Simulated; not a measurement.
**Single-point calculation, with input and output: SnHCl3O (charge +1)**

System: SnHCl3O, charge +1, multiplicity 2.
Method: r2SCAN/def2-SVP, UKS, core potentials def2-SVP.

The run did not end well. The geometry is that of the parent species in another charge or spin state. The geometry comes from this level: PBE0-D4/def2-TZVP.

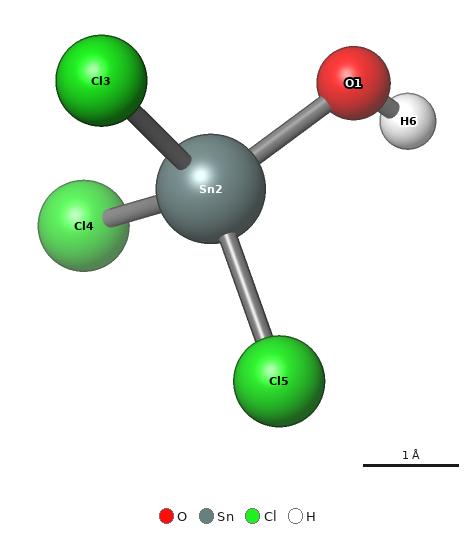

**Figure 1.** The structure as given in the input (ball-and-stick view, seen at a tilt; atoms are numbered from 1 in the order of the input). Sticks mark near contacts. Bond lengths as drawn: Cl–Sn 2.28 to 2.30 Å, H–O 0.96 Å and O–Sn 1.93 Å.

**Input file**
```yaml
basis:
  gaussian: {orbitals: def2-SVP}
crystal:
  periodic: [false, false, false]
  atoms:
    - {symbol: O, position_ang: [-0.674300, 0.477500, 1.363600]}
    - {symbol: Sn, position_ang: [0.251900, -0.201000, -0.189900]}
    - {symbol: Cl, position_ang: [1.931200, -1.529700, 0.595300]}
    - {symbol: Cl, position_ang: [-1.175400, -1.411300, -1.519500]}
    - {symbol: Cl, position_ang: [1.105000, 1.525900, -1.439200]}
    - {symbol: H, position_ang: [-1.396100, 1.074500, 1.143600]}
total_charge: 1
magnetization: {spin_polarized: true, initial_magnetization: 1}
hamiltonian: {xc: r2scan}
accuracy: high
output: {orbitals: {seedname: orbitals}}
```

Hardware: 1 thread of Arm Neoverse V1, 24 GiB of memory available, shared host.

Command:
```bash
dft run job.yaml --threads 1 --pin off --max-ram 3480MiB --events-out events.jsonl --progress --plain --runs-dir runs
```

**Log**
```
Functional definition: r2SCAN
  name "r2SCAN"
  parameter k0 = 0.174
  parameter k1 = 0.065
  parameter a1 = 4.9479
  exchange = r2scan_x(k0 = k0, k1 = k1, a1 = a1)
  correlation = r2scan_c
2081 factors; integrals over basis functions are off by at most 3.4e-9 eV
mean field evaluation 1: about -45430.7148 eV, gradient 5.1e1 eV
mean field evaluation 2: about -45286.4476 eV, gradient 1.4e2 eV
mean field evaluation 4: about -45434.4017 eV, gradient 3.3e1 eV
mean field evaluation 8: about -45439.6736 eV, gradient 1.2e1 eV
mean field evaluation 16: about -45440.9491 eV, gradient 1.3e-3 eV
mean field evaluation 32: about -45440.3744 eV, gradient 7.9e0 eV
mean field evaluation 64: about -45440.7225 eV, gradient 2.1e0 eV
```

**What the run reported**

| quantity | value |
| --- | --- |
| outcome | stopped at the time limit |
| wall time | 4.2 min |
| peak memory | 0.58 GiB |

**What went wrong**

The run was cut off by its time limit, so the output is incomplete.
